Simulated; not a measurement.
BH4: several calculations on one system

### Relaxation

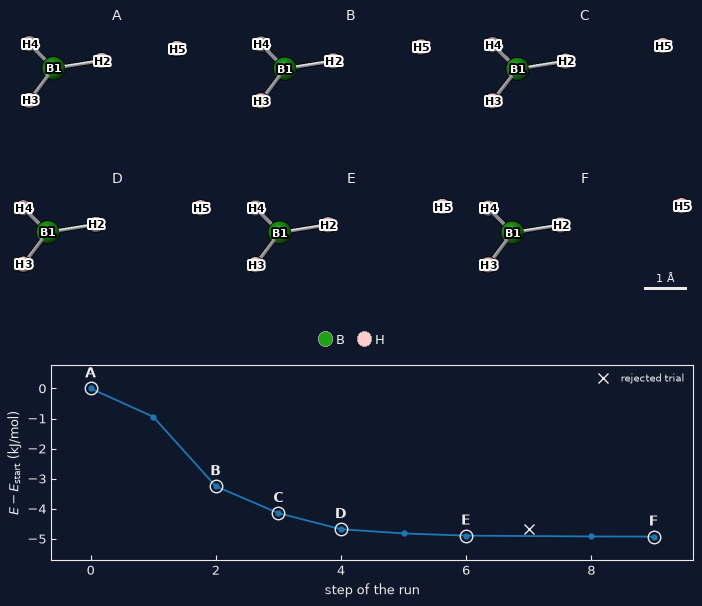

Frames of a relaxation of BH4 (multiplicity 2), marked on the history of the run. Style: ball-and-stick. Shown from a free direction.

The run was meant to prepare an end point of a later path (reaction) calculation, from a guessed geometry; whether the relaxed structure still is that end point isn't judged here.

Method: UKS BHLYP/def2-SVP.

Input file:
```yaml
crystal:
  periodic: [false, false, false]
  atoms:
    - { symbol: B, position_ang: [0.0, -2.0e-06, -0.08328] }
    - { symbol: H, position_ang: [0.0, -4.0e-06, 1.112503] }
    - { symbol: H, position_ang: [1.037649, 2.0e-06, -0.678661] }
    - { symbol: H, position_ang: [-1.037649, 2.0e-06, -0.678662] }
    - { symbol: H, position_ang: [0.0, 3.0e-06, 2.978099] }
magnetization:
  spin_polarized: true
  initial_magnetization: 1
basis:
  gaussian: { orbitals: def2-SVP }
hamiltonian:
  xc: { name: BHLYP }
relax:
  f_tol: 0.03
  max_steps: 50
```

Command:
```bash
dft run input.yaml --threads 1 --pin off --max-ram 2048MiB --backend cpu --events-out ev --progress --plain --runs-dir out
```

Describe the path.

The energy falls by 4.93 kJ/mol in 8 accepted moves (9 points after the start). Largest force component: 0.16 eV/Å at the start, 0.003 eV/Å at the end. The line search rejected the trial step at point 7 of the run, counted from 0. The forces were under the threshold at step 5 (counted from 0), but the run went on from there. The atom that moves furthest after the best rigid fit is H5 (0.90 Å). By element the largest moves are H 0.90 Å, B 0.22 Å. The run took 6.7 s on 1 thread of Arm Neoverse V1, on a shared host, peak memory 0.09 GiB. From step 0 to 2: H5 moves most (0.25 Å), energy −3.25 kJ/mol. From step 2 to 3: H5 moves most (0.20 Å), energy −0.89 kJ/mol. From step 3 to 4: H5 moves most (0.14 Å), energy −0.53 kJ/mol. From step 4 to 6: H5 moves most (0.19 Å), energy −0.21 kJ/mol. From step 6 to 9: H5 moves most (0.13 Å), energy −0.03 kJ/mol.

```csv
step,"E − E(0), kJ/mol","largest force component, eV/Å",note
0,0.00,0.1647,
1,-0.94,0.1347,
2,-3.25,0.0682,
3,-4.14,0.1898,
4,-4.68,0.0757,
5,-4.82,0.0086,
6,-4.89,0.0238,
7,-4.67,0.2545,rejected
8,-4.92,0.0023,
9,-4.93,0.0030,
```

### Relaxation

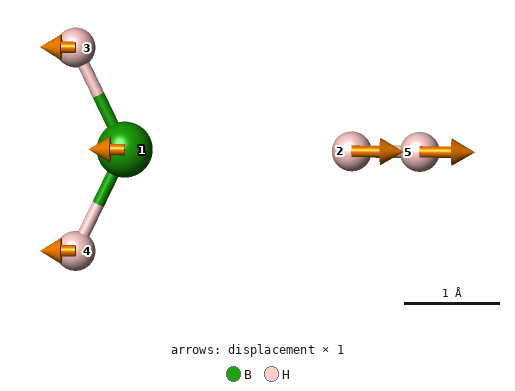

A relaxation of BH4 (multiplicity 2). The starting structure is drawn; orange arrows show the displacements, at their true length. The two geometries are superimposed by the best rigid fit.

A ball-and-stick model, seen face on.

The run was meant to prepare an end point of a later path (reaction) calculation, from a guessed geometry; whether the relaxed structure still is that end point isn't judged here.

Theory: UKS BHLYP/def2-SVP.

The input:
```yaml
crystal:
  periodic: [false, false, false]
  atoms:
    - { symbol: B, position_ang: [0.0, 0.0, -0.364801] }
    - { symbol: H, position_ang: [0.0, -4.0e-06, 2.033152] }
    - { symbol: H, position_ang: [1.075342, 0.0, -0.884843] }
    - { symbol: H, position_ang: [-1.075342, 0.0, -0.884843] }
    - { symbol: H, position_ang: [0.0, 3.0e-06, 2.751336] }
magnetization:
  spin_polarized: true
  initial_magnetization: 1
basis:
  gaussian: { orbitals: def2-SVP }
hamiltonian:
  xc: { name: BHLYP }
relax:
  f_tol: 0.03
  max_steps: 50
output:
  orbitals: {}
```

Run as
```bash
dft run input.yaml --threads 1 --pin off --max-ram 2048MiB --backend cpu --events-out ev --progress --plain --runs-dir out
```

> Atoms of which element are displaced furthest, and by how much?

Hydrogen: up to 0.59 Å, against 0.38 Å for boron.

> What did the optimiser do to the structure, and how much energy did it gain?

The largest move after the best rigid fit is that of H5, 0.59 Å. By element the largest moves are H 0.59 Å, B 0.38 Å. Among the contacts that change: H2–H5 0.718 → 0.754 Å. After 5 geometry steps the energy has fallen by 2.30 kcal/mol. Largest force component: 1.8 eV/Å at the start, 0.017 eV/Å at the end. The run took 4.2 s on 1 thread of Arm Neoverse V1, on a shared host, peak memory 0.09 GiB.

Limits of the set-up: the start holds two separate molecules, 2.4 Å apart at their closest, whose relative position is a soft coordinate and is computed without a dispersion correction.

### Path

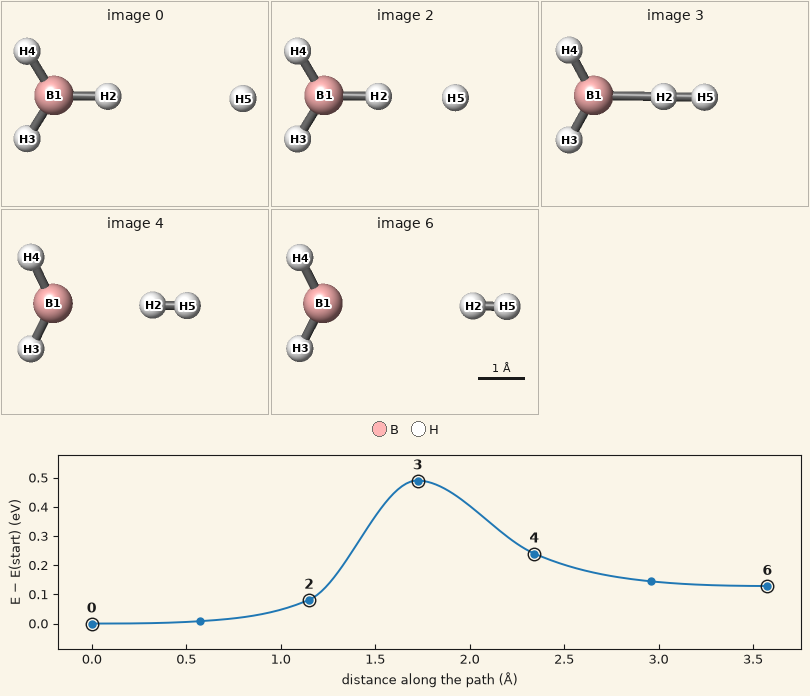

A search for the minimum-energy path of BH4 (multiplicity 2), made up at the start of BH$_{3}$ and H by the nudged elastic band. Images are numbered from 0 (start) to 6 (end). A ball-and-stick model, seen at a tilt.

The calculation used an electronic-structure code, UKS BHLYP/def2-SVP. Run with 5 movable images; climbing image; force threshold 0.05 eV/Å; iteration limit 60; starting path through a guess of the saddle point.

Q: Describe the mechanism and the energy profile.

A: A hydrogen atom shifts from one atom to another. Breaking: B1–H2 (1.20 → 1.55 at the top → 3.33 Å). Forming: H2–H5 (2.99 → 0.90 at the top → 0.75 Å). The energy climbs by 0.49 eV to image 3 and then falls by 0.36 eV, so the end point sits at +0.13 eV. The band converged in 6 iterations. The largest component of the band force went from 2.7 to 0.016 eV/Å. The climbing image converged on the top of the path. Its vibrational analysis gives 2 imaginary modes over 30i cm⁻¹, so it isn't confirmed as a transition state.

Limits of the set-up: the start holds two separate molecules, 3.0 Å apart at their closest, whose relative position is a soft coordinate and is computed without a dispersion correction.

The run took 21 s on 1 thread of Arm Neoverse V1 (shared host), peak memory 0.088 GiB.
